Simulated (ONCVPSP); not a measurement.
**Lu: pseudopotential generation**

System: lutetium (Lu, Z = 71), core [Kr] 4d10, reference valence 4f14 5s2 5p6 5d1 6s2, valence charge 25.
Method: ONCV potential, PBE, scalar-relativistic, made with ONCVPSP 4.0.1.

Outcome:

| quantity | value |
| --- | --- |
| outcome | ended with an error |
| hardware | 1 CPU thread, shared host |

What went wrong:

The generator stopped with the message “ERROR pspot: first pseudo wave function has node, program will stop”. In words: the optimised pseudo-wave of the first projector has a node, so the radial equation cannot be inverted for a potential. The 5s radius (0.450 bohr) lies inside the outermost all-electron node (0.566 bohr). It was at work on the s channel when it stopped.

The input:
```
# ATOM AND REFERENCE CONFIGURATION
# atsym  z   nc   nv     iexc    psfile
  Lu 71.00    9    5        4      upf
#
#   n    l    f
    1    0    2.00
    2    0    2.00
    2    1    6.00
    3    0    2.00
    3    1    6.00
    3    2   10.00
    4    0    2.00
    4    1    6.00
    4    2   10.00
    4    3   14.00
    5    0    2.00
    5    1    6.00
    5    2    1.00
    6    0    2.00
#
# PSEUDOPOTENTIAL AND OPTIMIZATION
# lmax
    3
#
#   l,   rc,      ep,       ncon, nbas, qcut
    0    0.45    0.00    4    8   25.50
    1    1.40    0.00    3    7    4.70
    2    2.15    0.00    5    9    4.60
    3    0.65    0.00    3    8   26.90
#
# LOCAL POTENTIAL
# lloc, lpopt,  rc(5),   dvloc0
    4    5    0.40    6.00
#
# VANDERBILT-KLEINMAN-BYLANDER PROJECTORs
# l, nproj, debl
    0    2    3.80
    1    2    0.60
    2    2    2.00
    3    2    1.90
#
# MODEL CORE CHARGE
# icmod, fcfact, rcfact
    1    0.60    0.00
#
# LOG DERIVATIVE ANALYSIS
# epsh1, epsh2, depsh
   -4.00    5.00    0.02
#
# OUTPUT GRID
# rlmax, drl
    6.00    0.01
#
# TEST CONFIGURATIONS
# ncnf
    4
# nvcnf
#   n    l    f
    5
    4    3   14.00
    5    0    2.00
    5    1    6.00
    5    2    1.00
    6    0    1.00
#
    5
    4    3   14.00
    5    0    2.00
    5    1    6.00
    5    2    1.00
    6    0    0.00
#
    5
    4    3   14.00
    5    0    2.00
    5    1    6.00
    5    2    0.00
    6    0    0.00
#
    5
    4    3   14.00
    5    0    2.00
    5    1    6.00
    5    2    1.00
    6    0    1.50
#
```

Command:
```bash
oncvpsp.x < Lu.dat > Lu.out
```

Log (extracts):
```
ONCVPSP  (Optimized Norm-Conservinng Vanderbilt PSeudopotential)
scalar-relativistic version 4.0.1

#   n    l    f        energy (Ha)
    1    0    2.00    -2.3242682E+03
    2    0    2.00    -3.9564222E+02
    2    1    6.00    -3.4802735E+02
    3    0    2.00    -8.9661796E+01
    3    1    6.00    -7.5375776E+01
    3    2   10.00    -5.8237787E+01
    4    0    2.00    -1.7849423E+01
    4    1    6.00    -1.3162819E+01
    4    2   10.00    -7.0527453E+00
    4    3   14.00    -3.5366993E-01
    5    0    2.00    -2.2438844E+00
    5    1    6.00    -1.1635432E+00
    5    2    1.00    -6.4294425E-02
    6    0    2.00    -1.7122821E-01

Reference configufation results
  iterations    40
  all-electron total energy (Ha)   -1.45633443D+04

Begin loop to  construct optimized pseudo wave functions
and semi-local pseudopoentials for all angular momenta

Calculating optimized projector #   1

 for l=   0

    Fraction of norm inside rc  0.059950
    Optimizing pswf for qcut=  25.46 a_B^-1,  ecut= 324.11 Ha
    Residual kinetic energy error=  2.69D-06 Ha
 ERROR pspot:  first pseudo wave function has node,          program will stop
 ERROR pspot: try changing psp parameters for this l
```

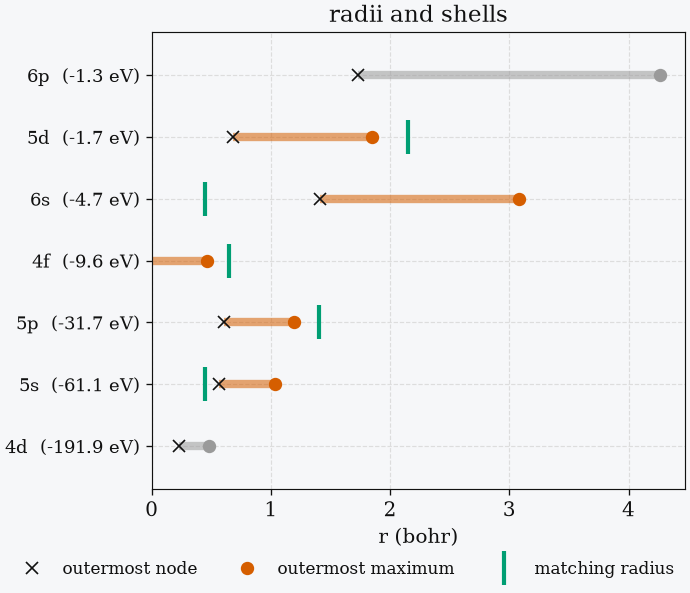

Outer shells of the all-electron reference atom: each bar runs from the outermost node (or the nucleus) to the outermost maximum of u(r); the tick is the radius chosen for the pseudo-wave. Shells without a tick have no pseudo-wave of their own. Levels, nodes and maxima are from ld1.x, scalar-relativistic.

- Radii against the shells: 5s: 0.45 bohr, inside the outermost node; 5p: 1.40 bohr, outside the maximum; 4f: 0.65 bohr, outside the maximum; 6s: 0.45 bohr, inside the outermost node; 5d: 2.15 bohr, outside the maximum.

Time and hardware: the ONCVPSP run behind this lasted 0.44 s of wall time on one thread (processor not recorded).
